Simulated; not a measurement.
**BNH$_{5}$Cl: molecular dynamics (part 1 of 3)**

System: BNH$_{5}$Cl.
Method: RKS PBE/def2-SVP.

It belongs to a series of runs on one base structure; here: dynamics from the highest image of the converged band. Figures and captions count atoms from 1; the log counts them from 0 in places.

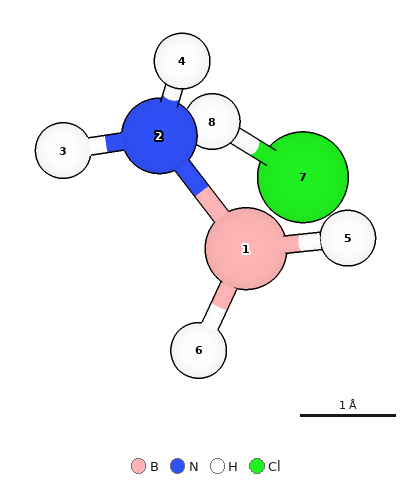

Fig. 1: The input geometry (ball-and-stick view, seen at a tilt; atoms are numbered from 1 in the order of the input). Bond lengths as drawn: B–H 1.21 Å, B–N 1.50 Å, Cl–H 1.49 Å and H–N 1.02 Å.

**Summary**

- outcome: finished
- mean temperature over the second half: 815 K
- trajectory: 200 steps, 100 fs
- ensemble: nve
- temperature in the input: 300.0 K
- time step: 0.5 fs
- potential energy (last step): −14757.5904 eV
- mean-field energy (last step): −14757.5904 eV
- largest force (length of the vector) (last step): 2.257 eV/Å
- hardware: 2 threads of Arm Neoverse V1, 24 GiB of memory available, shared host
- wall time: 3.1 min (CPU time 5.9 min)
- peak memory: 0.12 GiB

So short a trajectory is not equilibrated.

**The input**
```yaml
crystal:
  periodic: [false, false, false]
  atoms:
    - { symbol: B, position_ang: [-0.006779, 0.044551, 0.27092] }
    - { symbol: "N", position_ang: [-0.006258, 0.030023, 1.768568] }
    - { symbol: H, position_ang: [-0.809643, -0.37546, 2.258192] }
    - { symbol: H, position_ang: [0.872828, -0.159504, 2.259334] }
    - { symbol: H, position_ang: [1.070309, 0.014924, -0.280843] }
    - { symbol: H, position_ang: [-1.039988, -0.256687, -0.283168] }
    - { symbol: Cl, position_ang: [-0.317328, 2.453875, 0.471416] }
    - { symbol: H, position_ang: [-0.183642, 1.410581, 1.531681] }
basis:
  gaussian: { orbitals: def2-SVP }
hamiltonian:
  xc: pbe
md:
  timestep: 0.5
  n_steps: 200
  ensemble: nve
  temperature: 300.0
  initial_velocities: maxwell_boltzmann
  seed: 2838
```

Command:
```bash
dft run input.yaml --threads 2 --pin off --max-ram 3072MiB --backend cpu --events-out ev --progress --plain --runs-dir out
```

**What the program printed**
```
Engine: dft, aarch64-unknown-linux-gnu
Functional definition: PBE
  parameter kappa = 0.804
  parameter beta = 0.06672455060314922
  exchange = pbe_x(kappa = kappa, mu = beta*pi^2/3)
  correlation = pbe_c(beta = beta)
811 factors; their error is unknown
mean field evaluation 1: about -14750.7924 eV, gradient 5.3e1 eV
mean field evaluation 2: about -14735.5030 eV, gradient 9.3e1 eV
mean field evaluation 4: about -14756.8717 eV, gradient 4.2e0 eV
mean field evaluation 8: about -14756.8844 eV, gradient 1.7e-1 eV
mean field -14756.88441935 eV, -542.3054998355 hartree, gradient 6.0e-5 eV, S^2 0.000000; 0 other end points of the search recorded, 0 dependent functions left out
the calculation of the forces begins
reference -14756.88444858 eV, -542.3055009098 hartree; 17, 17 occupied and 54, 54 virtual orbitals, 811 factors
md step     0: t =     0.00 fs  T =   300.0 K  F+E_penalty+E_count = -14756.88441935 eV  E_kin = 0.232668 eV  conserved = -14756.65175135 eV  (25 SCF iters)
these checks for a lower state are left out or cut short: starts, cluster_reference, orbital_swaps, neighbouring_geometries, increment
811 factors; their error is unknown
mean field evaluation 16: about -14756.9063 eV, gradient 1.1e0 eV
mean field -14756.87469965 eV, -542.3051426432 hartree, gradient 9.0e-6 eV, S^2 0.000000; 0 other end points of the search recorded, 0 dependent functions left out
the calculation of the forces begins
reference -14756.87472877 eV, -542.3051437133 hartree; 17, 17 occupied and 54, 54 virtual orbitals, 811 factors
md step     1: t =     0.50 fs  T =   287.6 K  F+E_penalty+E_count = -14756.87469965 eV  E_kin = 0.223053 eV  conserved = -14756.65164711 eV  (29 SCF iters)
[... from here on the SCF iterations and repeated set-up lines of each step are left out, up to the last step ...]
md step     2: t =     1.00 fs  T =   254.2 K  F+E_penalty+E_count = -14756.84821912 eV  E_kin = 0.197144 eV  conserved = -14756.65107526 eV  (29 SCF iters)
md step     3: t =     1.50 fs  T =   211.5 K  F+E_penalty+E_count = -14756.81428204 eV  E_kin = 0.164034 eV  conserved = -14756.65024847 eV  (30 SCF iters)
md step     4: t =     2.00 fs  T =   175.6 K  F+E_penalty+E_count = -14756.78577574 eV  E_kin = 0.136152 eV  conserved = -14756.64962334 eV  (30 SCF iters)
md step     5: t =     2.50 fs  T =   158.2 K  F+E_penalty+E_count = -14756.77228836 eV  E_kin = 0.122705 eV  conserved = -14756.64958350 eV  (29 SCF iters)
md step     6: t =     3.00 fs  T =   160.4 K  F+E_penalty+E_count = -14756.77448740 eV  E_kin = 0.124386 eV  conserved = -14756.65010109 eV  (30 SCF iters)
md step     7: t =     3.50 fs  T =   172.4 K  F+E_penalty+E_count = -14756.78450092 eV  E_kin = 0.133724 eV  conserved = -14756.65077703 eV  (30 SCF iters)
md step     8: t =     4.00 fs  T =   181.2 K  F+E_penalty+E_count = -14756.79175417 eV  E_kin = 0.140549 eV  conserved = -14756.65120472 eV  (30 SCF iters)
md step     9: t =     4.50 fs  T =   177.8 K  F+E_penalty+E_count = -14756.78914293 eV  E_kin = 0.137906 eV  conserved = -14756.65123693 eV  (29 SCF iters)
md step    10: t =     5.00 fs  T =   160.6 K  F+E_penalty+E_count = -14756.77555013 eV  E_kin = 0.124584 eV  conserved = -14756.65096620 eV  (29 SCF iters)
md step    11: t =     5.50 fs  T =   134.3 K  F+E_penalty+E_count = -14756.75470762 eV  E_kin = 0.104136 eV  conserved = -14756.65057114 eV  (30 SCF iters)
md step    12: t =     6.00 fs  T =   106.2 K  F+E_penalty+E_count = -14756.73254948 eV  E_kin = 0.082348 eV  conserved = -14756.65020148 eV  (30 SCF iters)
md step    13: t =     6.50 fs  T =    83.7 K  F+E_penalty+E_count = -14756.71483263 eV  E_kin = 0.064888 eV  conserved = -14756.64994458 eV  (30 SCF iters)
md step    14: t =     7.00 fs  T =    72.0 K  F+E_penalty+E_count = -14756.70564968 eV  E_kin = 0.055811 eV  conserved = -14756.64983857 eV  (30 SCF iters)
md step    15: t =     7.50 fs  T =    73.3 K  F+E_penalty+E_count = -14756.70672390 eV  E_kin = 0.056830 eV  conserved = -14756.64989402 eV  (31 SCF iters)
md step    16: t =     8.00 fs  T =    86.5 K  F+E_penalty+E_count = -14756.71720112 eV  E_kin = 0.067098 eV  conserved = -14756.65010334 eV  (26 SCF iters)
md step    17: t =     8.50 fs  T =   107.5 K  F+E_penalty+E_count = -14756.73380457 eV  E_kin = 0.083373 eV  conserved = -14756.65043183 eV  (31 SCF iters)
md step    18: t =     9.00 fs  T =   129.8 K  F+E_penalty+E_count = -14756.75147452 eV  E_kin = 0.100678 eV  conserved = -14756.65079671 eV  (30 SCF iters)
md step    19: t =     9.50 fs  T =   146.6 K  F+E_penalty+E_count = -14756.76477335 eV  E_kin = 0.113719 eV  conserved = -14756.65105441 eV  (30 SCF iters)
md step    20: t =    10.00 fs  T =   153.6 K  F+E_penalty+E_count = -14756.77014663 eV  E_kin = 0.119107 eV  conserved = -14756.65103989 eV  (30 SCF iters)
md step    21: t =    10.50 fs  T =   151.7 K  F+E_penalty+E_count = -14756.76834115 eV  E_kin = 0.117657 eV  conserved = -14756.65068408 eV  (30 SCF iters)
md step    22: t =    11.00 fs  T =   148.4 K  F+E_penalty+E_count = -14756.76520423 eV  E_kin = 0.115057 eV  conserved = -14756.65014764 eV  (30 SCF iters)
md step    23: t =    11.50 fs  T =   153.8 K  F+E_penalty+E_count = -14756.76905066 eV  E_kin = 0.119254 eV  conserved = -14756.64979635 eV  (30 SCF iters)
md step    24: t =    12.00 fs  T =   174.4 K  F+E_penalty+E_count = -14756.78519003 eV  E_kin = 0.135264 eV  conserved = -14756.64992644 eV  (30 SCF iters)
md step    25: t =    12.50 fs  T =   207.8 K  F+E_penalty+E_count = -14756.81163065 eV  E_kin = 0.161153 eV  conserved = -14756.65047783 eV  (30 SCF iters)
md step    26: t =    13.00 fs  T =   243.6 K  F+E_penalty+E_count = -14756.83997010 eV  E_kin = 0.188891 eV  conserved = -14756.65107955 eV  (30 SCF iters)
md step    27: t =    13.50 fs  T =   270.1 K  F+E_penalty+E_count = -14756.86083470 eV  E_kin = 0.209459 eV  conserved = -14756.65137581 eV  (30 SCF iters)
md step    28: t =    14.00 fs  T =   281.1 K  F+E_penalty+E_count = -14756.86927851 eV  E_kin = 0.218017 eV  conserved = -14756.65126118 eV  (30 SCF iters)
md step    29: t =    14.50 fs  T =   278.2 K  F+E_penalty+E_count = -14756.86662107 eV  E_kin = 0.215762 eV  conserved = -14756.65085906 eV  (30 SCF iters)
md step    30: t =    15.00 fs  T =   268.7 K  F+E_penalty+E_count = -14756.85880502 eV  E_kin = 0.208432 eV  conserved = -14756.65037340 eV  (30 SCF iters)
md step    31: t =    15.50 fs  T =   262.2 K  F+E_penalty+E_count = -14756.85334769 eV  E_kin = 0.203373 eV  conserved = -14756.64997434 eV  (30 SCF iters)
md step    32: t =    16.00 fs  T =   266.8 K  F+E_penalty+E_count = -14756.85665673 eV  E_kin = 0.206898 eV  conserved = -14756.64975842 eV  (30 SCF iters)
md step    33: t =    16.50 fs  T =   287.1 K  F+E_penalty+E_count = -14756.87240950 eV  E_kin = 0.222652 eV  conserved = -14756.64975792 eV  (30 SCF iters)
md step    34: t =    17.00 fs  T =   323.6 K  F+E_penalty+E_count = -14756.90094705 eV  E_kin = 0.250986 eV  conserved = -14756.64996134 eV  (27 SCF iters)
md step    35: t =    17.50 fs  T =   372.7 K  F+E_penalty+E_count = -14756.93940687 eV  E_kin = 0.289080 eV  conserved = -14756.65032658 eV  (30 SCF iters)
md step    36: t =    18.00 fs  T =   427.6 K  F+E_penalty+E_count = -14756.98239651 eV  E_kin = 0.331615 eV  conserved = -14756.65078152 eV  (30 SCF iters)
md step    37: t =    18.50 fs  T =   479.6 K  F+E_penalty+E_count = -14757.02318693 eV  E_kin = 0.371972 eV  conserved = -14756.65121501 eV  (30 SCF iters)
md step    38: t =    19.00 fs  T =   521.0 K  F+E_penalty+E_count = -14757.05551363 eV  E_kin = 0.404036 eV  conserved = -14756.65147786 eV  (30 SCF iters)
md step    39: t =    19.50 fs  T =   547.3 K  F+E_penalty+E_count = -14757.07590744 eV  E_kin = 0.424488 eV  conserved = -14756.65141987 eV  (30 SCF iters)
md step    40: t =    20.00 fs  T =   560.8 K  F+E_penalty+E_count = -14757.08589299 eV  E_kin = 0.434901 eV  conserved = -14756.65099164 eV  (30 SCF iters)
md step    41: t =    20.50 fs  T =   570.1 K  F+E_penalty+E_count = -14757.09252109 eV  E_kin = 0.442157 eV  conserved = -14756.65036385 eV  (30 SCF iters)
md step    42: t =    21.00 fs  T =   587.5 K  F+E_penalty+E_count = -14757.10558305 eV  E_kin = 0.455661 eV  conserved = -14756.64992172 eV  (30 SCF iters)
md step    43: t =    21.50 fs  T =   621.2 K  F+E_penalty+E_count = -14757.13182471 eV  E_kin = 0.481809 eV  conserved = -14756.65001589 eV  (29 SCF iters)
md step    44: t =    22.00 fs  T =   669.5 K  F+E_penalty+E_count = -14757.16985570 eV  E_kin = 0.519211 eV  conserved = -14756.65064503 eV  (29 SCF iters)
md step    45: t =    22.50 fs  T =   720.5 K  F+E_penalty+E_count = -14757.21020407 eV  E_kin = 0.558770 eV  conserved = -14756.65143394 eV  (30 SCF iters)
md step    46: t =    23.00 fs  T =   759.3 K  F+E_penalty+E_count = -14757.24080232 eV  E_kin = 0.588854 eV  conserved = -14756.65194797 eV  (30 SCF iters)
md step    47: t =    23.50 fs  T =   775.6 K  F+E_penalty+E_count = -14757.25349599 eV  E_kin = 0.601507 eV  conserved = -14756.65198860 eV  (30 SCF iters)
md step    48: t =    24.00 fs  T =   768.0 K  F+E_penalty+E_count = -14757.24725989 eV  E_kin = 0.595636 eV  conserved = -14756.65162396 eV  (30 SCF iters)
md step    49: t =    24.50 fs  T =   743.2 K  F+E_penalty+E_count = -14757.22742531 eV  E_kin = 0.576376 eV  conserved = -14756.65104905 eV  (30 SCF iters)
md step    50: t =    25.00 fs  T =   712.2 K  F+E_penalty+E_count = -14757.20281364 eV  E_kin = 0.552359 eV  conserved = -14756.65045513 eV  (30 SCF iters)
md step    51: t =    25.50 fs  T =   686.9 K  F+E_penalty+E_count = -14757.18274289 eV  E_kin = 0.532765 eV  conserved = -14756.64997753 eV  (29 SCF iters)
md step    52: t =    26.00 fs  T =   677.1 K  F+E_penalty+E_count = -14757.17479949 eV  E_kin = 0.525100 eV  conserved = -14756.64969975 eV  (29 SCF iters)
md step    53: t =    26.50 fs  T =   688.2 K  F+E_penalty+E_count = -14757.18342076 eV  E_kin = 0.533750 eV  conserved = -14756.64967069 eV  (27 SCF iters)
md step    54: t =    27.00 fs  T =   721.0 K  F+E_penalty+E_count = -14757.20908288 eV  E_kin = 0.559173 eV  conserved = -14756.64990951 eV  (30 SCF iters)
md step    55: t =    27.50 fs  T =   770.6 K  F+E_penalty+E_count = -14757.24803955 eV  E_kin = 0.597649 eV  conserved = -14756.65039066 eV  (30 SCF iters)
md step    56: t =    28.00 fs  T =   827.6 K  F+E_penalty+E_count = -14757.29284209 eV  E_kin = 0.641829 eV  conserved = -14756.65101323 eV  (30 SCF iters)
md step    57: t =    28.50 fs  T =   880.0 K  F+E_penalty+E_count = -14757.33406332 eV  E_kin = 0.682485 eV  conserved = -14756.65157850 eV  (30 SCF iters)
md step    58: t =    29.00 fs  T =   917.6 K  F+E_penalty+E_count = -14757.36346619 eV  E_kin = 0.711645 eV  conserved = -14756.65182083 eV  (30 SCF iters)
md step    59: t =    29.50 fs  T =   936.7 K  F+E_penalty+E_count = -14757.37802225 eV  E_kin = 0.726489 eV  conserved = -14756.65153337 eV  (29 SCF iters)
md step    60: t =    30.00 fs  T =   943.9 K  F+E_penalty+E_count = -14757.38278997 eV  E_kin = 0.732021 eV  conserved = -14756.65076910 eV  (29 SCF iters)
md step    61: t =    30.50 fs  T =   953.9 K  F+E_penalty+E_count = -14757.38977284 eV  E_kin = 0.739828 eV  conserved = -14756.64994527 eV  (29 SCF iters)
md step    62: t =    31.00 fs  T =   982.3 K  F+E_penalty+E_count = -14757.41150289 eV  E_kin = 0.761866 eV  conserved = -14756.64963724 eV  (29 SCF iters)
md step    63: t =    31.50 fs  T =  1034.7 K  F+E_penalty+E_count = -14757.45257277 eV  E_kin = 0.802449 eV  conserved = -14756.65012367 eV  (29 SCF iters)
md step    64: t =    32.00 fs  T =  1101.8 K  F+E_penalty+E_count = -14757.50562434 eV  E_kin = 0.854500 eV  conserved = -14756.65112459 eV  (29 SCF iters)
md step    65: t =    32.50 fs  T =  1164.8 K  F+E_penalty+E_count = -14757.55543146 eV  E_kin = 0.903392 eV  conserved = -14756.65203968 eV  (29 SCF iters)
md step    66: t =    33.00 fs  T =  1206.0 K  F+E_penalty+E_count = -14757.58774842 eV  E_kin = 0.935333 eV  conserved = -14756.65241503 eV  (29 SCF iters)
md step    67: t =    33.50 fs  T =  1217.3 K  F+E_penalty+E_count = -14757.59626822 eV  E_kin = 0.944091 eV  conserved = -14756.65217755 eV  (29 SCF iters)
md step    68: t =    34.00 fs  T =  1202.4 K  F+E_penalty+E_count = -14757.58406990 eV  E_kin = 0.932527 eV  conserved = -14756.65154288 eV  (29 SCF iters)
md step    69: t =    34.50 fs  T =  1173.1 K  F+E_penalty+E_count = -14757.56062000 eV  E_kin = 0.909816 eV  conserved = -14756.65080430 eV  (29 SCF iters)
md step    70: t =    35.00 fs  T =  1143.9 K  F+E_penalty+E_count = -14757.53733913 eV  E_kin = 0.887148 eV  conserved = -14756.65019097 eV  (29 SCF iters)
md step    71: t =    35.50 fs  T =  1127.1 K  F+E_penalty+E_count = -14757.52395446 eV  E_kin = 0.874125 eV  conserved = -14756.64982904 eV  (28 SCF iters)
md step    72: t =    36.00 fs  T =  1130.3 K  F+E_penalty+E_count = -14757.52636809 eV  E_kin = 0.876606 eV  conserved = -14756.64976231 eV  (26 SCF iters)
md step    73: t =    36.50 fs  T =  1155.1 K  F+E_penalty+E_count = -14757.54582797 eV  E_kin = 0.895842 eV  conserved = -14756.64998647 eV  (29 SCF iters)
md step    74: t =    37.00 fs  T =  1197.2 K  F+E_penalty+E_count = -14757.57894084 eV  E_kin = 0.928473 eV  conserved = -14756.65046742 eV  (28 SCF iters)
md step    75: t =    37.50 fs  T =  1247.0 K  F+E_penalty+E_count = -14757.61825561 eV  E_kin = 0.967118 eV  conserved = -14756.65113722 eV  (28 SCF iters)
md step    76: t =    38.00 fs  T =  1291.5 K  F+E_penalty+E_count = -14757.65347562 eV  E_kin = 1.001607 eV  conserved = -14756.65186874 eV  (28 SCF iters)
md step    77: t =    38.50 fs  T =  1316.7 K  F+E_penalty+E_count = -14757.67362378 eV  E_kin = 1.021170 eV  conserved = -14756.65245405 eV  (28 SCF iters)
md step    78: t =    39.00 fs  T =  1312.3 K  F+E_penalty+E_count = -14757.67038147 eV  E_kin = 1.017750 eV  conserved = -14756.65263116 eV  (28 SCF iters)
md step    79: t =    39.50 fs  T =  1276.3 K  F+E_penalty+E_count = -14757.64203890 eV  E_kin = 0.989828 eV  conserved = -14756.65221137 eV  (28 SCF iters)
md step    80: t =    40.00 fs  T =  1218.2 K  F+E_penalty+E_count = -14757.59604903 eV  E_kin = 0.944764 eV  conserved = -14756.65128532 eV  (28 SCF iters)
md step    81: t =    40.50 fs  T =  1156.5 K  F+E_penalty+E_count = -14757.54723930 eV  E_kin = 0.896913 eV  conserved = -14756.65032580 eV  (27 SCF iters)
md step    82: t =    41.00 fs  T =  1109.6 K  F+E_penalty+E_count = -14757.51050117 eV  E_kin = 0.860548 eV  conserved = -14756.64995340 eV  (27 SCF iters)
md step    83: t =    41.50 fs  T =  1084.6 K  F+E_penalty+E_count = -14757.49162856 eV  E_kin = 0.841186 eV  conserved = -14756.65044264 eV  (27 SCF iters)
md step    84: t =    42.00 fs  T =  1072.6 K  F+E_penalty+E_count = -14757.48336198 eV  E_kin = 0.831899 eV  conserved = -14756.65146268 eV  (27 SCF iters)
md step    85: t =    42.50 fs  T =  1054.5 K  F+E_penalty+E_count = -14757.47022642 eV  E_kin = 0.817861 eV  conserved = -14756.65236533 eV  (27 SCF iters)
md step    86: t =    43.00 fs  T =  1012.7 K  F+E_penalty+E_count = -14757.43812348 eV  E_kin = 0.785434 eV  conserved = -14756.65268939 eV  (27 SCF iters)
md step    87: t =    43.50 fs  T =   940.1 K  F+E_penalty+E_count = -14757.38146010 eV  E_kin = 0.729076 eV  conserved = -14756.65238402 eV  (27 SCF iters)
md step    88: t =    44.00 fs  T =   841.5 K  F+E_penalty+E_count = -14757.30431023 eV  E_kin = 0.652628 eV  conserved = -14756.65168256 eV  (27 SCF iters)
md step    89: t =    44.50 fs  T =   730.2 K  F+E_penalty+E_count = -14757.21715363 eV  E_kin = 0.566280 eV  conserved = -14756.65087373 eV  (28 SCF iters)
md step    90: t =    45.00 fs  T =   621.9 K  F+E_penalty+E_count = -14757.13248963 eV  E_kin = 0.482323 eV  conserved = -14756.65016693 eV  (29 SCF iters)
md step    91: t =    45.50 fs  T =   530.9 K  F+E_penalty+E_count = -14757.06145693 eV  E_kin = 0.411783 eV  conserved = -14756.64967427 eV  (26 SCF iters)
md step    92: t =    46.00 fs  T =   467.3 K  F+E_penalty+E_count = -14757.01189337 eV  E_kin = 0.362446 eV  conserved = -14756.64944734 eV  (29 SCF iters)
md step    93: t =    46.50 fs  T =   435.7 K  F+E_penalty+E_count = -14756.98740406 eV  E_kin = 0.337897 eV  conserved = -14756.64950702 eV  (29 SCF iters)
md step    94: t =    47.00 fs  T =   434.8 K  F+E_penalty+E_count = -14756.98702369 eV  E_kin = 0.337180 eV  conserved = -14756.64984368 eV  (29 SCF iters)
md step    95: t =    47.50 fs  T =   457.8 K  F+E_penalty+E_count = -14757.00546521 eV  E_kin = 0.355074 eV  conserved = -14756.65039079 eV  (29 SCF iters)
md step    96: t =    48.00 fs  T =   494.3 K  F+E_penalty+E_count = -14757.03432244 eV  E_kin = 0.383330 eV  conserved = -14756.65099237 eV  (29 SCF iters)
md step    97: t =    48.50 fs  T =   532.8 K  F+E_penalty+E_count = -14757.06463459 eV  E_kin = 0.413229 eV  conserved = -14756.65140564 eV  (29 SCF iters)
md step    98: t =    49.00 fs  T =   566.4 K  F+E_penalty+E_count = -14757.09063483 eV  E_kin = 0.439244 eV  conserved = -14756.65139070 eV  (29 SCF iters)
md step    99: t =    49.50 fs  T =   596.1 K  F+E_penalty+E_count = -14757.11321216 eV  E_kin = 0.462319 eV  conserved = -14756.65089363 eV  (29 SCF iters)
md step   100: t =    50.00 fs  T =   632.1 K  F+E_penalty+E_count = -14757.14039300 eV  E_kin = 0.490198 eV  conserved = -14756.65019521 eV  (29 SCF iters)
md step   101: t =    50.50 fs  T =   687.3 K  F+E_penalty+E_count = -14757.18288691 eV  E_kin = 0.533080 eV  conserved = -14756.64980687 eV  (29 SCF iters)
md step   102: t =    51.00 fs  T =   769.0 K  F+E_penalty+E_count = -14757.24647566 eV  E_kin = 0.596392 eV  conserved = -14756.65008402 eV  (29 SCF iters)
md step   103: t =    51.50 fs  T =   871.5 K  F+E_penalty+E_count = -14757.32684076 eV  E_kin = 0.675929 eV  conserved = -14756.65091179 eV  (29 SCF iters)
```
